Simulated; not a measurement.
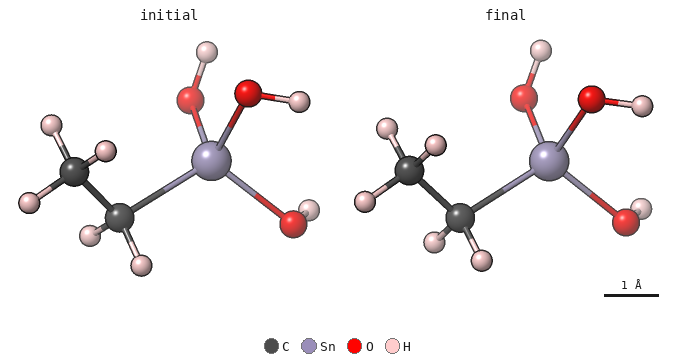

The structure of C₂H₈O₃Sn before (left) and after (right) a relaxation, at one scale.

A ball-and-stick model, seen at a tilt.

The start comes from PBE-D4/def2-SVP.

Level of theory: RKS PBE0-D4/def2-TZVP.

Input
```yaml
crystal:
  periodic: [false, false, false]
  atoms:
    - {symbol: C, position_ang: [1.159488, -0.985716, 1.495910]}
    - {symbol: C, position_ang: [0.768018, -1.144415, 0.024727]}
    - {symbol: Sn, position_ang: [-0.533557, 0.447894, -0.642673]}
    - {symbol: O, position_ang: [-2.476813, 0.124368, -0.218628]}
    - {symbol: O, position_ang: [-0.051539, 2.175380, 0.276024]}
    - {symbol: O, position_ang: [-0.434290, 0.803650, -2.621567]}
    - {symbol: H, position_ang: [1.872828, -1.780212, 1.801196]}
    - {symbol: H, position_ang: [0.278433, -1.059495, 2.166658]}
    - {symbol: H, position_ang: [1.642045, -0.006102, 1.689532]}
    - {symbol: H, position_ang: [0.222012, -2.089632, -0.174323]}
    - {symbol: H, position_ang: [1.643445, -1.111179, -0.656841]}
    - {symbol: H, position_ang: [-2.800745, 0.911100, 0.265088]}
    - {symbol: H, position_ang: [0.048741, 2.861625, -0.413614]}
    - {symbol: H, position_ang: [-1.351166, 0.823634, -2.962690]}
basis:
  gaussian: {orbitals: def2-TZVP}
hamiltonian: {xc: pbe0, dispersion: d4}
relax: {f_tol: 0.005, max_steps: 150}
```

Command:
```bash
dft run in.yaml --threads 4 --pin off --events-out ev --progress --plain --max-ram 11315MiB
```

### Summarise the run.

Over 13 accepted moves (14 points after the start) the energy falls by 14.1 kJ/mol. Largest force component: 1.1 eV/Å at the start, 0.0027 eV/Å at the end. The line search rejected the trial step at point 3 of the run, counted from 0. The largest moves after the best rigid fit, 0.21 Å, are those of H10 and H11. Largest moves by element: H 0.21 Å, O 0.19 Å, C 0.10 Å, Sn 0.05 Å. Some distances before and after: Sn3–O4 2.015 → 1.962 Å, Sn3–O6 2.013 → 1.961 Å, C2–Sn3 2.162 → 2.124 Å, O4–H12 0.979 → 0.961 Å. Among the angles between lasting bonds that change: Sn3–O6–H14 107.5° → 111.6°, Sn3–O5–H13 107.7° → 111.8°. Cost: 76 s on 4 threads of Arm Neoverse V2 (shared host).
